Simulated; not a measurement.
# Au/GaN/NiAl, plane by plane

A film of GaN between Au and NiAl, with empty space beyond the electrodes. The atoms were relaxed with PBE.

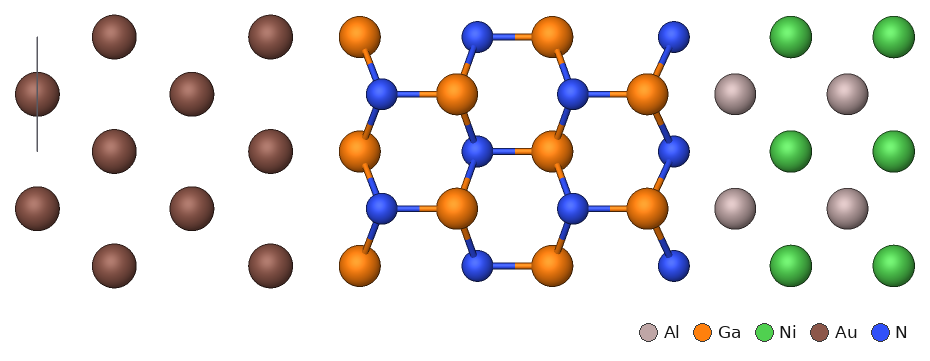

GaN has the rock-salt structure here. Left to right the picture shows four planes of Au, four planes that hold Ga and N, and four planes of NiAl. From its first to its last plane the GaN film measures 7.55 Å. Next to it the electrodes' nearest planes stand 2.61 Å away on the left and 1.94 Å on the right. The film's planes are no longer flat: the atoms of one plane differ in height by up to 0.69 Å. To share one net in the plane, the materials are stretched (+) or compressed (−) along the interface: Au by +1.3 %, GaN by −1.3 % and NiAl by +3.1 %.

| plane | atoms | distance to the next (Å) |
| --- | --- | --- |
| 1 | 1 Au | 2.00 |
| 2 | 1 Au | 2.02 |
| 3 | 1 Au | 2.05 |
| 4 | 1 Au | 2.61 |
| 5 | 1 N and 1 Ga | 2.51 |
| 6 | 1 N and 1 Ga | 2.48 |
| 7 | 1 N and 1 Ga | 2.55 |
| 8 | 1 N and 1 Ga | 1.94 |
| 9 | 1 Al | 1.45 |
| 10 | 1 Ni | 1.47 |
| 11 | 1 Al | 1.20 |
| 12 | 1 Ni |  |

The run (relaxation of atoms, PBE, AlGa2NiAu2N2, 16 atoms, k-mesh 8×8×1, cutoff 420 eV) took 4.1 min on 4 threads of Arm Neoverse V1, shared host.
